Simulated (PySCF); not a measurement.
## LrSH: frequency calculation

The run: frequency calculation of LrSH. Method and program: RKS-based PBE0, Lr Stuttgart RSC 1997 with ECP60, S def2-TZVP, H def2-TZVP; non-relativistic Hamiltonian with a scalar-relativistic core potential; density fitting (PySCF 2.14.0).

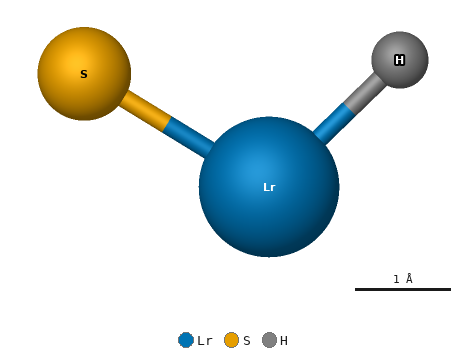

*The structure (ball-and-stick view, seen on its broad side). Sticks mark near contacts.*

Bond lengths as drawn: H–Lr 1.92 Å and Lr–S 2.28 Å.

### The input
```python
from pyscf import gto, scf, dft
mol = gto.M(atom='''
Lr     0.007117     0.245497     0.000000
S     -0.000003    -2.035533     0.000000
H     -1.850903     0.727357     0.000000''',
    basis={'Lr': 'Stuttgart RSC 1997', 'S': 'def2-TZVP', 'H': 'def2-TZVP'},
    ecp={'Lr': 'Stuttgart RSC 1997'},
    charge=0, spin=0)
mf = dft.RKS(mol, xc='PBE0')
mf.grids.atom_grid = (75, 302)
aux = {'Lr': 'AutoAux', 'S': 'def2-universal-JKFIT', 'H': 'def2-universal-JKFIT'}  # AutoAux: made from the orbital basis by basis_set_exchange (get_aux=1)
mf = mf.density_fit(auxbasis=aux)
mf.conv_tol = 1e-09
mf.diis_space = 10
mf.max_cycle = 60
mf.verbose = 4
mf.kernel()
```

The script is an equivalent of the set-up of the self-consistent field. The run itself was carried out by a driver, which started from the orbitals of the step before it where there was one and computed the further properties.

Machine: 4 threads of Arm Neoverse V1, 112 GiB of memory available, shared host.

Launch command:
```bash
OMP_NUM_THREADS=4 python axn.py task.json out
```

### The program's output
```
init E= -1407.24020323147
  HOMO = -0.22649240135968  LUMO = -0.103527895800918  gap/eV = 3.34603
cycle= 1 E= -1407.24020323135  delta_E= 1.2e-10  |g|= 4.36e-05  |ddm|= 3.37e-05
  HOMO = -0.226498225592558  LUMO = -0.103527398899889  gap/eV = 3.34621
cycle= 2 E= -1407.2402032305  delta_E= 8.48e-10  |g|= 0.00014  |ddm|= 8.62e-05
  HOMO = -0.226495266926451  LUMO = -0.103527488779843  gap/eV = 3.34612
cycle= 3 E= -1407.24020323145  delta_E= -9.57e-10  |g|= 1.21e-05  |ddm|= 5.65e-05
  HOMO = -0.22649429222874  LUMO = -0.103527756584207  gap/eV = 3.34609
cycle= 4 E= -1407.24020323149  delta_E= -3.68e-11  |g|= 7.58e-07  |ddm|= 1.2e-05
  HOMO = -0.226494287635224  LUMO = -0.10352766695706  gap/eV = 3.34609
Extra cycle  E= -1407.24020323149  delta_E= 1.14e-12  |g|= 2.25e-06  |ddm|= 1.98e-06
converged SCF energy = -1407.24020323149
```

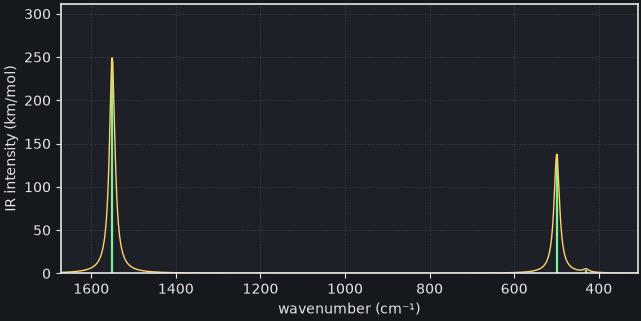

*Harmonic infrared spectrum, unscaled: sticks (degenerate modes added up, dark ones marked on the axis) with a Lorentzian envelope of 16 cm⁻¹ full width, scaled to the tallest stick.*

3 modes from 430 to 1550 cm⁻¹, none imaginary. The strongest line is at 1550 cm⁻¹ (249 km/mol). All modes, in cm⁻¹ (km/mol): 430 (3.6), 499 (138), 1550 (249).

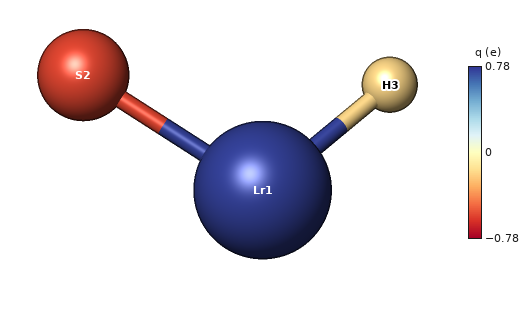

*Mulliken charges, as the colour of each atom (ball-and-stick view, seen at a tilt; atoms are numbered from 1 in the order of the input).*

By element: Lr +0.75, S −0.56 and H −0.18 e.

### Summary

| quantity | value |
| --- | --- |
| outcome | converged |
| total energy | −1407.240203 hartree |
| HOMO | −6.16 eV |
| LUMO | −2.82 eV |
| zero-point energy | 0.005649 hartree |
| dipole moment | 7.83 D |
| wavenumbers, lowest and highest | 430 and 1550 cm⁻¹ |
| wall time | 59 s (CPU time 3.1 min) |
| peak memory | 1.2 GiB |
